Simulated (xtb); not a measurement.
# GeNH2F (SMILES [NH2][Ge][F]): a chain of runs, part 2 of 3

xtb 6.7.1. The steps go on from the part before.

### Step 3. C2H3Sn: a structure relaxation at GFN1-xTB (run 2)

The input, struc.xyz:

```xyz
6

C     -0.39310    -1.83000    -0.17210
C     -0.04840    -0.68010    -0.02760
Sn     0.72110     1.22520     0.30000
H     -0.71600    -2.83710    -0.30790
H      0.81390     2.01980    -1.21610
H     -0.33560     2.03800     1.37770
```

On the command line:

```
$ xtb struc.xyz --gfn 1 -o tight -u 1 > struc.out 2> xtb.err
```

Log:

```text
* xtb version 6.7.1
   ID    Z sym.   atoms
    1    6 C      1, 2
    2   50 Sn     3
    3    1 H      4-6

           -------------------------------------------------
          |                Calculation Setup                |
           -------------------------------------------------

          program call               : xtb struc.xyz --gfn 1 -o tight -u 1
          coordinate file            : struc.xyz
          omp threads                :                     1

           -------------------------------------------------
          |                 G F N 1 - x T B                 |
           -------------------------------------------------

      * Hamiltonian:
        H0-scaling (s, p, d)           1.850000    2.250000    2.000000
        zeta-weighting                 0.000000
      * Dispersion:
        s8                             2.400000
        a1                             0.630000
        a2                             5.000000
        s9                             0.000000
      * Repulsion:
        kExp                           1.500000
        rExp                           1.000000
      * Coulomb:
        alpha                          2.000000
        third order                    atomic
        anisotropic                    false
      * Halogen bond correction:
        rad-scale                      1.300000
        damping                        0.440000

          ...................................................
          :                      SETUP                      :
          :.................................................:
          :  # basis functions                  24          :
          :  # atomic orbitals                  23          :
          :  # shells                           13          :
          :  # electrons                        15          :
          :  # halogen bonds                     0          :
          :  max. iterations                   250          :
          :  Hamiltonian                  GFN1-xTB          :
          :  restarted?                      false          :
          :  GBSA solvation                  false          :
          :  PC potential                    false          :
          :  electronic temp.          300.0000000     K    :
          :  accuracy                    1.0000000          :
          :  -> integral cutoff          0.2500000E+02      :
          :  -> integral neglect         0.1000000E-07      :
          :  -> SCF convergence          0.1000000E-05 Eh   :
          :  -> wf. convergence          0.2000000E-04 e    :
          :  Broyden damping             0.4000000          :
          :  net charge                          0          :
          :  unpaired electrons                  1          :
          ...................................................

 iter      E             dE          RMSdq      gap      omega  full diag
   1     -8.2523975 -0.825240E+01  0.720E+00    4.38       0.0  T
   2     -8.3167136 -0.643161E-01  0.468E+00    3.36       1.0  T
   3     -8.3172550 -0.541339E-03  0.188E+00    3.91       1.0  T
[... 6 lines of this table left out ...]
  10     -8.3207624 -0.208630E-09  0.487E-07    3.70   83819.2  T

   *** convergence criteria satisfied after 10 iterations ***

         #    Occupation            Energy/Eh            Energy/eV
      -------------------------------------------------------------
         1        2.0000           -0.9183451             -24.9894
         2        2.0000           -0.6218192             -16.9206
         3        2.0000           -0.5621603             -15.2972
[... 9 lines of this table left out ...]
        13                         -0.1255716              -3.4170
       ...                                ...                  ...
        23                          1.2861425              34.9977
      -------------------------------------------------------------
                  HL-Gap            0.1360790 Eh            3.7029 eV
             Fermi-level           -0.3504236 Eh           -9.5355 eV

 SCC (total)                   0 d,  0 h,  0 min,  0.003 sec
 SCC setup                      ...        0 min,  0.000 sec (  1.698%)
 Dispersion                     ...        0 min,  0.000 sec (  0.791%)
 classical contributions        ...        0 min,  0.000 sec (  0.462%)
 integral evaluation            ...        0 min,  0.001 sec ( 24.020%)
 iterations                     ...        0 min,  0.001 sec ( 32.543%)
 molecular gradient             ...        0 min,  0.001 sec ( 37.433%)
 printout                       ...        0 min,  0.000 sec (  2.841%)

         :::::::::::::::::::::::::::::::::::::::::::::::::::::
         ::                     SUMMARY                     ::
         :::::::::::::::::::::::::::::::::::::::::::::::::::::
         :: total energy              -8.184946547814 Eh    ::
         :: gradient norm              0.036377295427 Eh/a0 ::
         :: HOMO-LUMO gap              3.702898340056 eV    ::
         ::.................................................::
         :: SCC energy                -8.320762387583 Eh    ::
         :: -> electrostatic           0.000879946221 Eh    ::
         :: repulsion energy           0.137344757241 Eh    ::
         :: dispersion energy         -0.001528917472 Eh    ::
         :: halogen bond corr.         0.000000000000 Eh    ::
         :: add. restraining           0.000000000000 Eh    ::
         :: total charge               0.000000000000 e     ::
         :::::::::::::::::::::::::::::::::::::::::::::::::::::

[... 26 lines left out ...]
          :   energy convergence         0.1000000E-05 Eh   :
          :   grad. convergence          0.8000000E-03 Eh/α :
[... 26 lines left out ...]
 * total energy  :    -8.1849465 Eh     change       -0.1065814E-13 Eh
[... 16 lines left out ...]
 * total energy  :    -8.1870583 Eh     change       -0.2111756E-02 Eh
[... 16 lines left out ...]
 * total energy  :    -8.1902677 Eh     change       -0.3209399E-02 Eh
[... 18 lines left out ...]
 * total energy  :    -8.1903422 Eh     change       -0.7449801E-04 Eh
[... 18 lines left out ...]
 * total energy  :    -8.1904305 Eh     change       -0.8826876E-04 Eh
[... 17 lines left out ...]
 * total energy  :    -8.1903913 Eh     change        0.3919940E-04 Eh
[... 17 lines left out ...]
 * total energy  :    -8.1904492 Eh     change       -0.5791230E-04 Eh
[... 16 lines left out ...]
 * total energy  :    -8.1904494 Eh     change       -0.2521575E-06 Eh
[... 4 lines left out ...]
   *** GEOMETRY OPTIMIZATION CONVERGED AFTER 8 ITERATIONS ***
[... 2 lines left out ...]
 total energy gain   :        -0.0055029 Eh       -3.4531 kcal/mol
[... 15 lines left out ...]
 final structure:
[... 28 lines left out ...]
          |                Final Singlepoint                |
[... 19 lines left out ...]
          :  -> SCF convergence          0.1000000E-05 Eh   :
          :  -> wf. convergence          0.2000000E-04 e    :
[... 5 lines left out ...]
 iter      E             dE          RMSdq      gap      omega  full diag
   1     -8.3244370 -0.832444E+01  0.237E-06    4.47       0.0  T
   2     -8.3244370 -0.888178E-14  0.942E-07    4.47   43330.2  T
   3     -8.3244370 -0.106581E-13  0.578E-07    4.47   70661.1  T

   *** convergence criteria satisfied after 3 iterations ***

         #    Occupation            Energy/Eh            Energy/eV
      -------------------------------------------------------------
         1        2.0000           -0.9201053             -25.0373
         2        2.0000           -0.6214128             -16.9095
         3        2.0000           -0.5621295             -15.2963
[... 9 lines of this table left out ...]
        13                         -0.0976335              -2.6567
       ...                                ...                  ...
        23                          1.2968332              35.2886
      -------------------------------------------------------------
                  HL-Gap            0.1644119 Eh            4.4739 eV
             Fermi-level           -0.3621000 Eh           -9.8532 eV

 SCC (total)                   0 d,  0 h,  0 min,  0.002 sec
 SCC setup                      ...        0 min,  0.000 sec (  1.491%)
 Dispersion                     ...        0 min,  0.000 sec (  0.838%)
 classical contributions        ...        0 min,  0.000 sec (  0.192%)
 integral evaluation            ...        0 min,  0.001 sec ( 30.757%)
 iterations                     ...        0 min,  0.000 sec (  9.753%)
 molecular gradient             ...        0 min,  0.001 sec ( 53.061%)
 printout                       ...        0 min,  0.000 sec (  3.607%)

         :::::::::::::::::::::::::::::::::::::::::::::::::::::
         ::                     SUMMARY                     ::
         :::::::::::::::::::::::::::::::::::::::::::::::::::::
         :: total energy              -8.190449435107 Eh    ::
         :: gradient norm              0.000783874681 Eh/a0 ::
         :: HOMO-LUMO gap              4.473875412836 eV    ::
         ::.................................................::
         :: SCC energy                -8.324437031847 Eh    ::
         :: -> electrostatic           0.001024231101 Eh    ::
         :: repulsion energy           0.135526212515 Eh    ::
         :: dispersion energy         -0.001538615775 Eh    ::
         :: halogen bond corr.         0.000000000000 Eh    ::
         :: add. restraining           0.000000000000 Eh    ::
         :: total charge              -0.000000000000 e     ::
         :::::::::::::::::::::::::::::::::::::::::::::::::::::

           -------------------------------------------------
          |                Property Printout                |
           -------------------------------------------------

    * Orbital Energies and Occupations

         #    Occupation            Energy/Eh            Energy/eV
      -------------------------------------------------------------
         1        2.0000           -0.9201053             -25.0373
         2        2.0000           -0.6214128             -16.9095
         3        2.0000           -0.5621295             -15.2963
[... 15 lines of this table left out ...]
        19                          0.0786315               2.1397
       ...                                ...                  ...
        23                          1.2968332              35.2886
      -------------------------------------------------------------
                  HL-Gap            0.1644119 Eh            4.4739 eV
             Fermi-level           -0.3621000 Eh           -9.8532 eV

  Mulliken/CM5 charges         n(s)   n(p)   n(d)
     1C    -0.05771 -0.10933   1.112  2.945  0.000
     2C    -0.08058 -0.08958   1.201  2.879  0.000
     3Sn    0.08651  0.00851   1.936  1.872  0.106
     4H     0.05517  0.10911   0.945  0.000  0.000
     5H    -0.00169  0.04065   1.002  0.000  0.000
     6H    -0.00169  0.04064   1.002  0.000  0.000

Wiberg/Mayer (AO) data.
largest (>0.10) Wiberg bond orders for each atom

 ---------------------------------------------------------------------------
     #   Z sym  total        # sym  WBO       # sym  WBO       # sym  WBO
 ---------------------------------------------------------------------------
     1   6 C    3.980 --     2 C    2.890     4 H    0.975
     2   6 C    3.918 --     1 C    2.890     3 Sn   0.857
     3  50 Sn   2.510 --     2 C    0.857     5 H    0.781     6 H    0.781
     4   1 H    0.995 --     1 C    0.975
     5   1 H    0.983 --     3 Sn   0.781
     6   1 H    0.983 --     3 Sn   0.781
 ---------------------------------------------------------------------------

Topologies differ in total number of bonds
Writing topology from bond orders to xtbtopo.mol

 dipole moment from electron density (au)
     X       Y       Z
   0.4171   0.0836   0.1841  total (Debye):    1.178

           -------------------------------------------------
          |                Geometry Summary                 |
           -------------------------------------------------

      molecular mass/u    :      145.7554066
   center of mass at/Å    :        0.6851477       0.8080634       0.2868939
  moments of inertia/u·Å² :        0.5899033E+01   0.1770616E+03   0.1785634E+03
rotational constants/cm⁻¹ :        0.2857694E+01   0.9520775E-01   0.9440697E-01

 * 1 selected distances

     #   Z          #   Z                                           value/Å
     1   6 C        2   6 C                                       1.2068235 (max)

 * 1 distinct bonds (by element types)

   Z      Z             #   av. dist./Å        max./Å        min./Å
   6 C    6 C           1     1.2068235     1.2068235     1.2068235

optimized geometry written to: xtbopt.xyz

           -------------------------------------------------
          | TOTAL ENERGY               -8.190449435107 Eh   |
          | GRADIENT NORM               0.000783874681 Eh/α |
          | HOMO-LUMO GAP               4.473875412836 eV   |
           -------------------------------------------------

------------------------------------------------------------------------
------------------------------------------------------------------------
 total:
 * wall-time:     0 d,  0 h,  0 min,  0.031 sec
 *  cpu-time:     0 d,  0 h,  0 min,  0.031 sec
 * ratio c/w:     1.000 speedup
 SCF:
 * wall-time:     0 d,  0 h,  0 min,  0.003 sec
 *  cpu-time:     0 d,  0 h,  0 min,  0.003 sec
 * ratio c/w:     1.000 speedup
 ANC optimizer:
 * wall-time:     0 d,  0 h,  0 min,  0.025 sec
 *  cpu-time:     0 d,  0 h,  0 min,  0.025 sec
 * ratio c/w:     1.000 speedup
```

Standard error:

```text
normal termination of xtb
```

It also wrote xtbopt.xyz:

```text
6
 energy: -8.190449435107 gnorm: 0.000783874681 xtb: 6.7.1
C           -0.37141830239503       -1.81094906673814       -0.16210226481452
C            0.02513693158898       -0.68348078220711        0.00517539602637
Sn           0.88045786153925        1.23438685549202        0.37033584236030
H           -0.77701205763457       -2.77635627859998       -0.33537755634649
H            0.69105094734636        1.97711378012594       -1.20077000381206
H           -0.40631538044499        1.99508549192728        1.27673858658638
```

It took 0.05 s on 1 thread of Intel Xeon 6975P-C (Granite Rapids), shared host.

The path in brief:

```
step  energy from the first frame kept (eV)
   0                                 0.0000
   1                                -0.0575
   2                                -0.1448
   3                                -0.1468
   4                                -0.1492
   5                                -0.1482
   6                                -0.1497
   7                                -0.1497
```

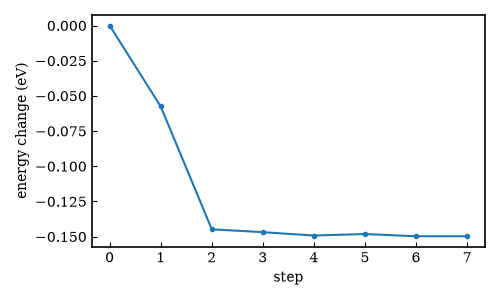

Energy along the run.

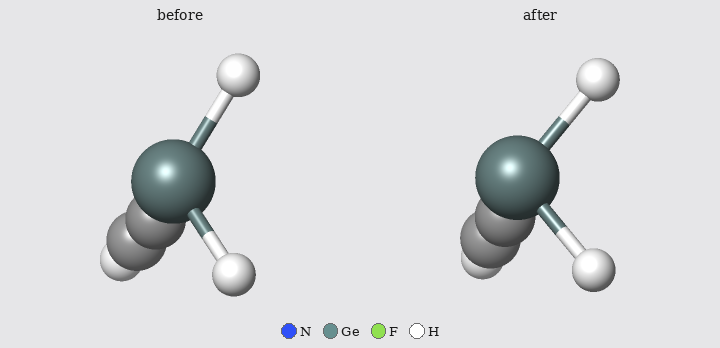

Before and after, at one scale.

After the run. Bond lengths: C1–C2 1.207 Å, C2–Sn3 2.131 Å, C1–H4 1.061 Å, Sn3–H5 1.748 Å, Sn3–H6 1.748 Å. Angles: C1–C2–Sn3 175.0°, C2–C1–H4 176.3°, C2–Sn3–H5 100.7°, C2–Sn3–H6 100.7°, H5–Sn3–H6 101.6°.

(Part 2 of 3 ends here.)
